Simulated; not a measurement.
A series of calculations on Si₂H₄S₂

### Relaxation

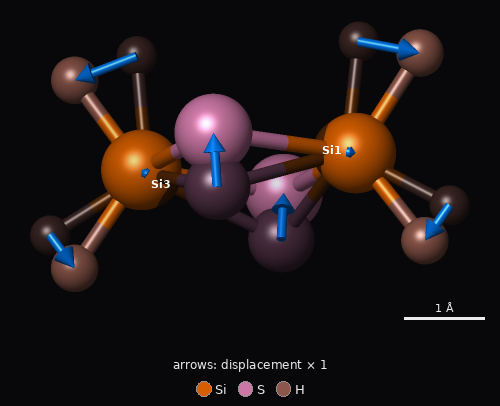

This is a relaxation of Si2H4S2 (coarse preliminary run). The starting structure is drawn faded, the final one solid; blue arrows show the displacements, at their true length. The two geometries are superimposed by the best rigid fit.

The picture is a ball-and-stick view, seen at a tilt.

Theory: RKS PBE-D4/def2-SVP. Settings: force threshold 0.03 eV/Å; at most 250 steps.

What happened in the run?

Answer. An H atom moves most after the best rigid fit: 0.85 Å. Largest moves by element: H 0.85 Å, S 0.68 Å, Si 0.11 Å. Among the contacts that change: S–Si 2.070 → 2.172 Å, S–Si 2.097 → 2.172 Å, H–Si 1.439 → 1.502 Å, H–Si 1.551 → 1.502 Å. Bond angles that change, for instance: S–Si–S 90.5° → 99.3°, S–Si–S 91.0° → 99.3°, H–Si–H 114.9° → 108.9°. Among other motions, torsion angles change about S–Si by about 35°, S–Si by about 35°, S–Si by about 35°. The optimiser took 10 steps.

### Relaxation

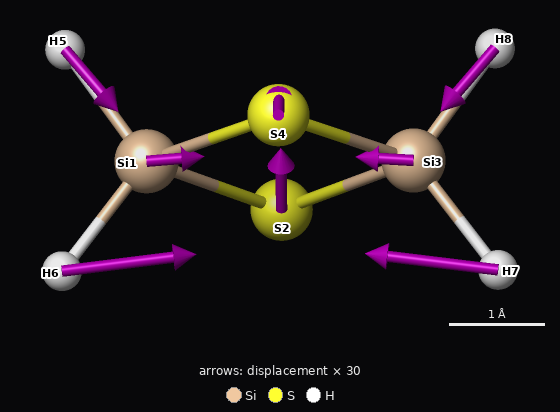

This is a relaxation of Si$_{2}$H$_{4}$S$_{2}$. The starting structure is drawn; purple arrows show the displacements, 30 times their true length. The two geometries are superimposed by the best rigid fit.

Style: ball-and-stick. Shown at a tilt.

Theory: RKS PBE0-D4/def2-TZVP. Set-up: force threshold 0.005 eV/Å; at most 200 steps.

Q: Atoms of which element are displaced furthest, and by how much?

A: Hydrogen: up to 0.048 Å, against 0.028 Å for sulfur.

Q: What happened in the run?

A: Over 4 geometry steps the energy falls by 1.02 kcal/mol. The largest force component goes from 0.54 to 0.0028 eV/Å. The largest moves after the best rigid fit, 0.048 Å, are those of H6 and H7. By element the largest moves are H 0.048 Å, S 0.028 Å, Si 0.021 Å. Among the contacts that change: S2–Si3 2.172 → 2.140 Å, Si1–H5 1.502 → 1.483 Å. The run took of the order of 50 core-seconds on a shared host.

### Scan

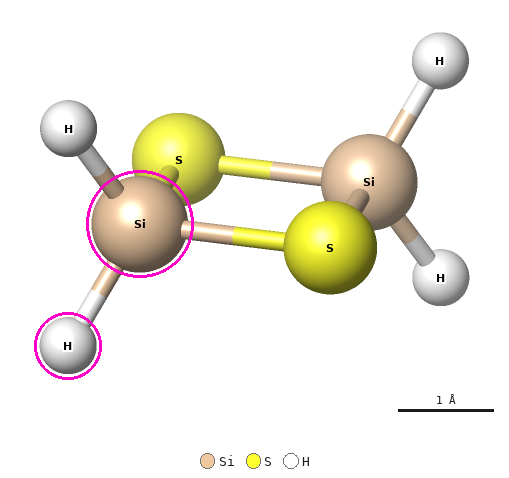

A scan of Si2H4S2: the Si1–H6 distance is varied, with all other coordinates relaxed. The picture shows the minimum geometry. The ringed atoms are those of the scanned coordinate. A ball-and-stick model, seen at a tilt.

Single-point energies from the program with CCSD(T), B3LYP-D4, PBE0-D4 in the def2-TZVPP basis, on geometries relaxed under the constraint at PBE0-D4/def2-TZVP. Coupled cluster with a frozen core. Energies are counted from the PBE0-D4/def2-TZVP minimum geometry at the same level.

```xyz
8

Si    0.0303    1.3241   -0.3881
S     1.0325   -0.3709   -1.2272
Si   -0.0075   -1.3384    0.3740
S    -1.0142    0.3557    1.2096
H     0.9837    2.3459    0.1079
H    -0.8969    1.9585   -1.3561
H    -0.9583   -2.3643   -0.1186
H     0.9224   -1.9676    1.3428
```

> Give the energy at each point (the distance: 1.335, 1.364, 1.408, 1.459, 1.483, 1.515, 1.576, 1.641, 1.709, 1.780 Å).

Energies in eV.

| distance (Å) | CCSD(T) | B3LYP-D4 | PBE0-D4 |
| --- | --- | --- | --- |
| 1.335 | 0.226 | 0.225 | 0.243 |
| 1.364 | 0.136 | 0.136 | 0.150 |
| 1.408 | 0.047 | 0.047 | 0.055 |
| 1.459 | 0.002 | 0.003 | 0.005 |
| 1.483 | 0.000 | 0.000 | 0.000 |
| 1.515 | 0.013 | 0.012 | 0.009 |
| 1.576 | 0.078 | 0.075 | 0.068 |
| 1.641 | 0.195 | 0.188 | 0.178 |
| 1.709 | 0.355 | 0.343 | 0.332 |
| 1.780 | 0.550 | 0.528 | 0.519 |

With CCSD(T): of the computed points the lowest is at the distance 1.483 Å, 0.000 eV. The curvature at the lowest point is about 18 eV/Å² (2.9 mdyn/Å). The well is steeper on the short side, as for any bond. At 1.780 Å the levels give PBE0-D4 0.519 eV, B3LYP-D4 0.528 eV, CCSD(T) 0.550 eV. Closest to CCSD(T) there is B3LYP-D4.

The computed profile:

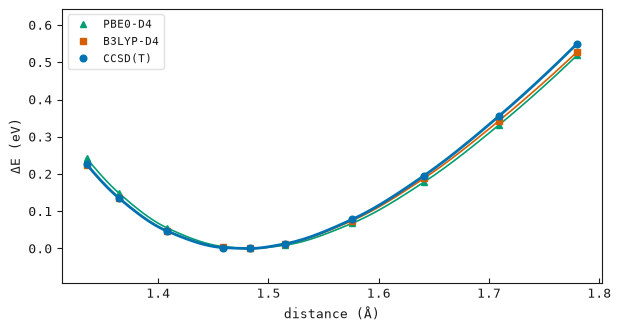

### Scan

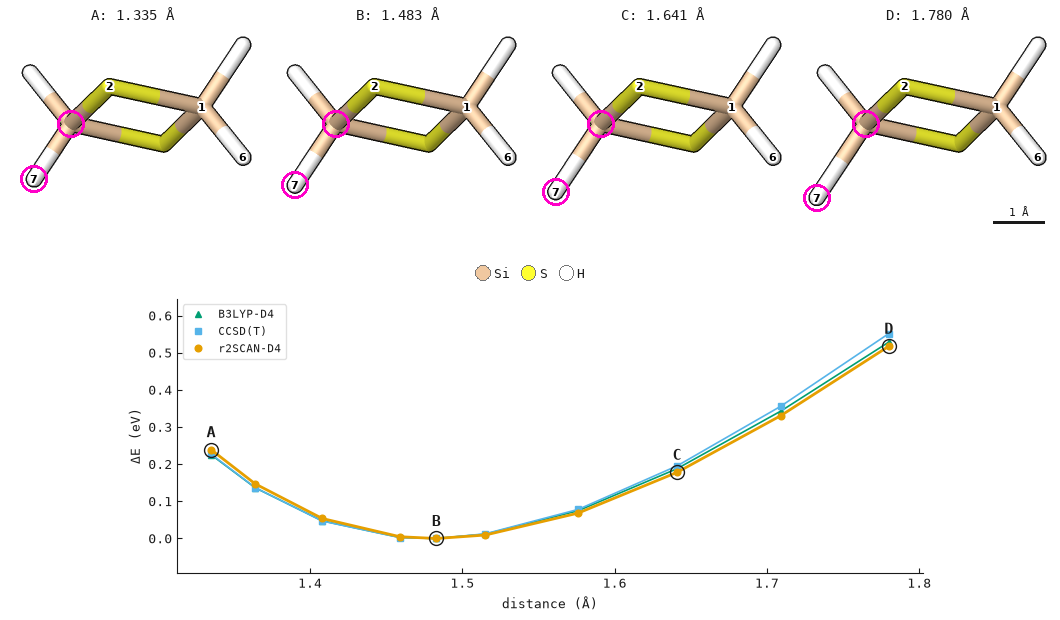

Si$_{2}$H$_{4}$S$_{2}$: one Si–H bond length is varied, with the rest of the molecule carried along rigidly. The lettered frames are marked on the plot, at the values of r2SCAN-D4. The picture is a stick view, seen from a free direction. The ringed atoms are those of the scanned coordinate.

Single-point energies from the program with r2SCAN-D4, CCSD(T), B3LYP-D4 in the def2-TZVPP basis, on geometries moved rigidly from the minimum at PBE0-D4/def2-TZVP. Coupled cluster with a frozen core. Energies are counted from the PBE0-D4/def2-TZVP minimum geometry at the same level.

Read off the main features of the energy profile.

Answer. With r2SCAN-D4: the lowest computed point lies at the distance 1.483 Å (0.000 eV). At the ends of the scan the energy is 0.239 eV (1.335 Å) and 0.518 eV (1.780 Å). The curvature at the lowest point is about 18 eV/Å² (2.8 mdyn/Å). The well is steeper on the short side, as for any bond. At 1.780 Å the levels give r2SCAN-D4 0.518 eV, B3LYP-D4 0.529 eV, CCSD(T) 0.552 eV. Closest to CCSD(T) there is B3LYP-D4.
